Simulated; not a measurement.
## Run report: CoNiO4, single-point calculation (part 1 of 2)

CoNiO4 (12 atoms in the cell), computed with DFT PBE, scalar-relativistic, plane waves, PAW, spin-polarised.

The structure was made by swapping elements on the sites of another compound; it need not be a known phase. It belongs to a series of runs on one base structure; here: zircon type (I4_1/amd, No. 141). Figures and captions count atoms from 1; the log counts them from 0 in places.

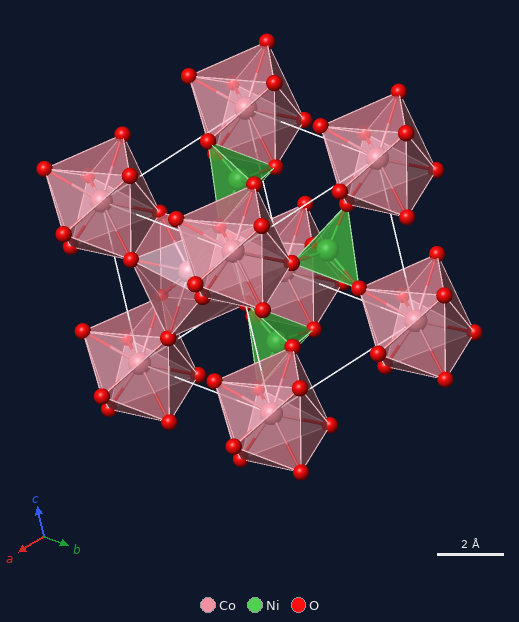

Fig. 1: The structure (polyhedral view of the cell of the calculation, seen at an oblique angle; polyhedra are completed across the faces of the cell). An atom can appear more than once, as a periodic image.

**Input file**
```yaml
crystal:
  lattice:
    - [-3.1537423385, 3.1537423385, 2.8559350153]
    - [3.1537423385, -3.1537423385, 2.8559350153]
    - [3.1537423385, 3.1537423385, -2.8559350153]
  atoms:
    - { symbol: Co, position: [0.75, 0.25, 0.5], spin: 3.0 }
    - { symbol: Co, position: [0.0, 0.0, 0.0], spin: 3.0 }
    - { symbol: Ni, position: [0.25, 0.75, 0.5], spin: 2.0 }
    - { symbol: Ni, position: [0.5, 0.5, 0.0], spin: 2.0 }
    - { symbol: O, position: [0.1368, 0.3211, 0.8157] }
    - { symbol: O, position: [0.0711, 0.7554, 0.6843] }
    - { symbol: O, position: [0.5054, 0.3211, 0.1843] }
    - { symbol: O, position: [0.0711, 0.3868, 0.3157] }
    - { symbol: O, position: [0.6132, 0.9289, 0.6843] }
    - { symbol: O, position: [0.6789, 0.8632, 0.1843] }
    - { symbol: O, position: [0.2446, 0.9289, 0.3157] }
    - { symbol: O, position: [0.6789, 0.4946, 0.8157] }
basis:
  ecutwfc: 420
kpoints:
  mp_grid: { grid: [4, 4, 4] }
hamiltonian:
  xc: pbe
scf:
  occupations: { method: gaussian, width: 0.1 }
  lower_state_search: "off"
output:
  forces: true
  stress: true
  eigenvalues: true
  populations: true
magnetization:
  spin_polarized: true
```

Run as:
```bash
dft run input.yaml --threads 1 --pin off --max-ram 2560MiB --backend cpu --events-out ev --progress --plain --runs-dir out
```

**What the program printed**
```
Engine: dft, x86_64-unknown-linux-gnu
Pseudopotentials: kind: paw
Pseudopotential: Co, paw, valence charge 17, recommended cutoff 420 eV (normal), Co.paw
Pseudopotential: Ni, paw, valence charge 18, recommended cutoff 420 eV (normal), Ni.paw
Pseudopotential: O, paw, valence charge 6, recommended cutoff 420 eV (normal), O.paw
Functional definition: PBE
  parameter kappa = 0.804
  parameter beta = 0.06672455060314922
  exchange = pbe_x(kappa = kappa, mu = beta*pi^2/3)
  correlation = pbe_c(beta = beta)
Crystal: 12 atoms, lattice volume = 113.622 Å³
Basis set: ecut = 420 eV, 2209 PW (Γ), exchange–correlation on 72×72×72 points (8 copies of the dense FFT grid, shifted against one another)
Bands: 77, of which v1, the nominal top of the filled ones, is band 59 counted from 1 (58 counted from 0)
Symmetry: 16 space group operations
Space group: I41/amd (ITA 141), of the structure as read, at distance tolerance 4.8e-5 Å
Magnetic group: BNS 141.551 (UNI 1211), of the structure as read, at distance tolerance 4.8e-5 Å
k-points: 13 of 64
Non-local potential: Co, projectors of the file, l = 0: 3, l = 1: 2, l = 2: 3, l = 3: 1
Non-local potential: Ni, projectors of the file, l = 0: 3, l = 1: 2, l = 2: 3, l = 3: 1
Non-local potential: O, projectors of the file, l = 0: 2, l = 1: 2, l = 2: 1
PAW form: soft (Blöchl's): semilocal exchange-correlation on the pseudo side does not see the compensation charge
PAW one-centre angular grid: Co, 590 points (default); XC on 64 Gauss nodes
PAW one-centre angular grid: Ni, 590 points (default); XC on 64 Gauss nodes
PAW one-centre angular grid: O, 110 points (default); XC on 64 Gauss nodes
Initial density: superposition of atomic densities (chi_scale 0.1, normalization cell, long waves kept (reshape's long-wave potential 0.01 eV rms))
Starting moments: Σ|m| = 10 μB on 4 of 12 sites
Initial wavefunctions: pseudopotential atomic-orbital guess
Functional: x = pbe(κ = 0.804, μ = 0.2195149727645171), c = pbe(β = 0.06672455060314922)
SCF iter   1: F=—  HF=-26460.030718 eV  |F-HF|=—  |Δ(HF+E_count)|=         —  Δρ=3.65e-1 (↑8.83e-2 ↓3.65e-1)  dr2=1.57e2  dr2_m=3.03e1  M=2.874 μB ∫|m|=2.953 μB  β_m=0.30  ethr=3.10e-3  ⟨swp⟩=5.8  Hψ=7367  notcnv=0  defer=14
preconditioner: auto → Kerker (q_TF=auto, 2.746 Å⁻¹)  [metal: Δε(μ)=0.012 eV  Ē_g=13.592 eV  σ=0.100 eV  W_gap=0.06  n_scr=42 (ndim 8)  ℏωp=32.3 eV  f_vac=0.004  D(μ)=10.23/eV (n_scr^D=138)]
spin=Collinear: Kerker preconditioning applied to the charge; magnetization (m = ρ↑ − ρ↓) channel mixes plain (no charge-response kernel on spin).
SCF iter   2: F=—  HF=-26461.149246 eV  |F-HF|=—  |Δ(HF+E_count)|=    1.12e0  Δρ=3.13e-1 (↑2.49e-1 ↓3.13e-1)  dr2=2.69e2  dr2_m=7.91e0  M=7.970 μB ∫|m|=8.035 μB  β_m=0.30  ethr=3.10e-3  ⟨swp⟩=4.0  Hψ=4533  notcnv=0  defer=231
SCF iter   3: F=—  HF=-26449.066728 eV  |F-HF|=—  |Δ(HF+E_count)|=    1.21e1  Δρ=1.18e-1 (↑1.18e-1 ↓1.12e-1)  dr2=2.94e1  dr2_m=5.71e0  M=7.265 μB ∫|m|=7.288 μB  β_m=0.30  ethr=3.10e-3  ⟨swp⟩=3.0  Hψ=4398  notcnv=0  defer=203
Mixer restart at iter 3: flushing history
spin-set hold released at iteration 3 (the charge has settled, or the pull on large starting moments outlasts its swing): the magnetisation degrees of freedom join the quasi-Newton model from the next iteration; the mixer history was flushed
SCF iter   4: F=—  HF=-26453.065718 eV  |F-HF|=—  |Δ(HF+E_count)|=    4.00e0  Δρ=2.44e-1 (↑9.52e-2 ↓2.44e-1)  dr2=1.03e2  dr2_m=7.18e0  M=8.877 μB ∫|m|=8.903 μB  β_m=0.15  ethr=3.10e-3  ⟨swp⟩=3.0  Hψ=4266  notcnv=0  defer=233  recentre
SCF iter   5: F=—  HF=-26448.346544 eV  |F-HF|=—  |Δ(HF+E_count)|=    4.72e0  Δρ=7.69e-2 (↑7.69e-2 ↓6.51e-2)  dr2=6.38e0  dr2_m=3.59e0  M=7.476 μB ∫|m|=7.494 μB  β_m=0.12  ethr=3.10e-3  ⟨swp⟩=2.8  Hψ=4185  notcnv=0  defer=198
SCF iter   6: F=—  HF=-26448.425865 eV  |F-HF|=—  |Δ(HF+E_count)|=   7.93e-2  Δρ=5.83e-2 (↑5.83e-2 ↓4.01e-2)  dr2=1.27e0  dr2_m=1.96e0  M=7.998 μB ∫|m|=8.012 μB  β_m=0.09  ethr=3.10e-3  ⟨swp⟩=2.0  Hψ=2464  notcnv=0  defer=200
SCF iter   7: F=—  HF=-26448.643835 eV  |F-HF|=—  |Δ(HF+E_count)|=   2.18e-1  Δρ=4.82e-2 (↑4.82e-2 ↓2.28e-2)  dr2=1.03e0  dr2_m=1.10e0  M=7.495 μB ∫|m|=7.522 μB  β_m=0.12  ethr=1.08e-3  ⟨swp⟩=2.0  Hψ=2020  notcnv=0  defer=222
SCF iter   8: F=—  HF=-26448.884260 eV  |F-HF|=—  |Δ(HF+E_count)|=   2.40e-1  Δρ=2.06e-2 (↑1.77e-2 ↓2.06e-2)  dr2=2.40e-1  dr2_m=3.09e-1  M=7.125 μB ∫|m|=7.207 μB  β_m=0.50  ethr=8.71e-4  ⟨swp⟩=2.1  Hψ=2887  notcnv=0  defer=234
SCF iter   9: F=—  HF=-26448.993951 eV  |F-HF|=—  |Δ(HF+E_count)|=   1.10e-1  Δρ=7.84e-3 (↑7.84e-3 ↓6.34e-3)  dr2=1.27e-2  dr2_m=4.53e-2  M=6.486 μB ∫|m|=6.815 μB  β_m=0.67  ethr=2.03e-4  ⟨swp⟩=2.3  Hψ=3560  notcnv=0  defer=234
SCF iter  10: F=—  HF=-26449.024653 eV  |F-HF|=—  |Δ(HF+E_count)|=   3.07e-2  Δρ=1.07e-2 (↑4.00e-3 ↓1.07e-2)  dr2=1.62e-1  dr2_m=1.78e-2  M=6.184 μB ∫|m|=6.732 μB  β_m=0.67  ethr=1.08e-5  ⟨swp⟩=2.0  Hψ=3469  notcnv=0  defer=234
SCF iter  11: F=—  HF=-26449.020458 eV  |F-HF|=—  |Δ(HF+E_count)|=   4.19e-3  Δρ=2.73e-3 (↑2.42e-3 ↓2.73e-3)  dr2=7.48e-3  dr2_m=5.26e-3  M=6.244 μB ∫|m|=6.747 μB  β_m=0.69  ethr=1.08e-5  ⟨swp⟩=2.0  Hψ=3671  notcnv=0  defer=234
SCF iter  12: F=—  HF=-26449.021734 eV  |F-HF|=—  |Δ(HF+E_count)|=   1.28e-3  Δρ=1.85e-3 (↑2.54e-4 ↓1.85e-3)  dr2=2.82e-3  dr2_m=9.36e-4  M=6.198 μB ∫|m|=6.793 μB  β_m=0.84  ethr=6.34e-6  ⟨swp⟩=1.7  Hψ=2286  notcnv=0  defer=234
SCF iter  13: F=—  HF=-26449.022049 eV  |F-HF|=—  |Δ(HF+E_count)|=   3.15e-4  Δρ=1.99e-3 (↑3.01e-4 ↓1.99e-3)  dr2=4.94e-3  dr2_m=7.88e-4  M=6.196 μB ∫|m|=6.797 μB  β_m=0.92  ethr=2.39e-6  ⟨swp⟩=1.0  Hψ=1831  notcnv=0  defer=234
SCF iter  14: F=—  HF=-26449.021925 eV  |F-HF|=—  |Δ(HF+E_count)|=   1.25e-4  Δρ=7.73e-4 (↑1.15e-4 ↓7.73e-4)  dr2=8.01e-4  dr2_m=1.16e-4  M=6.189 μB ∫|m|=6.787 μB  β_m=0.88  ethr=2.39e-6  ⟨swp⟩=1.0  Hψ=1768  notcnv=0  defer=234
SCF iter  15: F=—  HF=-26449.021909 eV  |F-HF|=—  |Δ(HF+E_count)|=   1.57e-5  Δρ=4.23e-4 (↑1.37e-4 ↓4.23e-4)  dr2=2.84e-4  dr2_m=2.52e-5  M=6.177 μB ∫|m|=6.781 μB  β_m=0.72  ethr=6.79e-7  ⟨swp⟩=1.0  Hψ=1770  notcnv=0  defer=234
SCF iter  16: F=—  HF=-26449.021886 eV  |F-HF|=—  |Δ(HF+E_count)|=   2.26e-5  Δρ=9.43e-5 (↑2.48e-5 ↓9.43e-5)  dr2=1.22e-5  dr2_m=1.53e-6  M=6.180 μB ∫|m|=6.783 μB  β_m=0.86  ethr=2.40e-7  ⟨swp⟩=1.0  Hψ=1789  notcnv=0  defer=234
SCF iter  17: F=—  HF=-26449.021875 eV  |F-HF|=—  |Δ(HF+E_count)|=   1.13e-5  Δρ=3.11e-5 (↑2.57e-5 ↓3.11e-5)  dr2=2.33e-6  dr2_m=1.38e-7  M=6.181 μB ∫|m|=6.784 μB  β_m=0.72  ethr=1.04e-8  ⟨swp⟩=1.0  Hψ=1769  notcnv=0  defer=234
SCF iter  18: F=-26449.021875 eV  HF=-26449.021875 eV  |F-HF|=8.21e-9  |Δ(HF+E_count)|=   1.70e-7  Δρ=5.35e-6 (↑3.41e-6 ↓5.35e-6)  dr2=7.58e-8  dr2_m=4.14e-9  M=6.181 μB ∫|m|=6.784 μB  ethr=8.47e-11  ⟨swp⟩=9.8  Hψ=9793  notcnv=0
SCF 1 converged in 18 iterations: F = -26449.021875 eV  dr2 = 7.58e-8
  greatest PAW one-centre occupation: 1.002 electrons in one spin orbital (limit 2), on the Co atom at site 1 (counted from 0), in its partial waves of l = 1
```

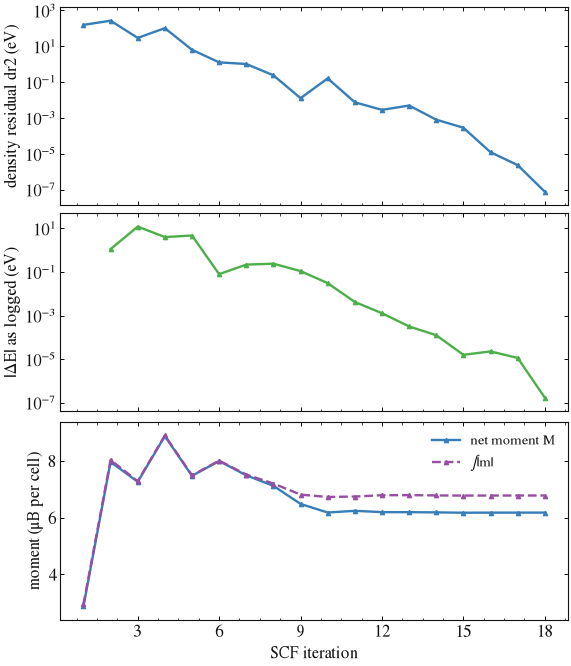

Fig. 2: Convergence of the self-consistent field: density residual dr2, size of the energy change and magnetic moment against the SCF iteration. The residual falls unevenly and jumps up by a factor of two or more 2 times on the way down. The net moment goes from 2.9 to 6.2 μB per cell, with excursions between 2.9 and 8.9 on the way.

```
SCF converged after 18 iterations
Magnetization: 6.1814 μB (62.0907 up, 55.9093 down)
Absolute magnetization: 6.8930 μB (∫|ρ↑−ρ↓|, with the PAW one-centre terms)
Spin contamination: 0.4626 ħ² per cell (⟨S²⟩ above its minimum at these occupations)
Per-site moments (μB) at R_I (Å): [(2.3869710738323033, 0.8383088385301224), (2.3869710738323033, 0.8383088385301226), (-0.0787376462097768, 0.6384455128819941), (-0.07873764620977697, 0.6384455128819942), (0.14298598300383966, 0.6384455128819942), (0.14298598300383925, 0.6384455128819941), (0.14298598300383936, 0.6384455128819942), (0.1429859830038393, 0.6384455128819942), (0.14298598300383944, 0.6384455128819942), (0.14298598300383933, 0.6384455128819942), (0.14298598300383944, 0.6384455128819942), (0.14298598300383938, 0.6384455128819945)]
Free energy (F): -26449.021875 eV
Harris-Foulkes:  -26449.021875 eV  (|F-HF|=8.21e-9)
Internal energy: -26448.983295 eV  (E = F + TS)
E sigma→0 (E₀):  -26449.002585 eV
Entropy (-TS):   -0.038580 eV (-3.215 meV/atom)
Fermi energy:    10.115998 eV
--- Per-component energies (eV) ---
  E_band       = -1729.411422
  E_kinetic    = 2852.759263
  E_local      = -19191.361306  (includes V_loc(G=0)·N_el)
  E_nonlocal   = 2547.614493
  E_hartree    = 7834.335021
  E_xc         = -1073.066223
  E_vxc        = -1375.892112  (∫ρ·V_xc dr)
  E_paw        = -7513.051256  (= ΣΔE_a)
  E_vpaw       = -2231.229282  (= ΣTr[D̂ρ^β])
  E_aug_tail   = 0.020079  (compensation charges beyond the density's cutoff)
  E_ewald      = -11906.233366
  E_smearing   = -0.038580  (= −TS)
  E_closure    = 0.000000  (closes the sum)
  Σ components = -26449.021875   (vs F -26449.021875, Δ=0.00e0)
--- Forces (eV/Å), atoms counted from 1 ---
  atom   1  Co     0.00000000    -0.00000000     0.00000000
  atom   2  Co     0.00000000    -0.00000000     0.00000000
  atom   3  Ni     0.00000000    -0.00000000     0.00000000
  atom   4  Ni    -0.00000000    -0.00000000     0.00000000
  atom   5  O      0.00000000    -5.89182921    -5.18596628
  atom   6  O      5.89182921     0.00000000    -5.18596628
  atom   7  O     -0.00000000     5.89182921    -5.18596628
  atom   8  O     -5.89182921     0.00000000    -5.18596628
  atom   9  O      0.00000000     5.89182921     5.18596628
  atom  10  O      5.89182921     0.00000000     5.18596628
  atom  11  O     -0.00000000    -5.89182921     5.18596628
  atom  12  O     -5.89182921     0.00000000     5.18596628
  max |Σ_I F_I| component: 8.88e-16 eV/Å
```

Run time: the PBE single point behind this (12 atoms in its input) needed 9.6 s of wall time on one thread of AMD EPYC 9R45 (Zen 5), with a peak memory of 0.57 GiB. The host was shared, and the program was a development build.
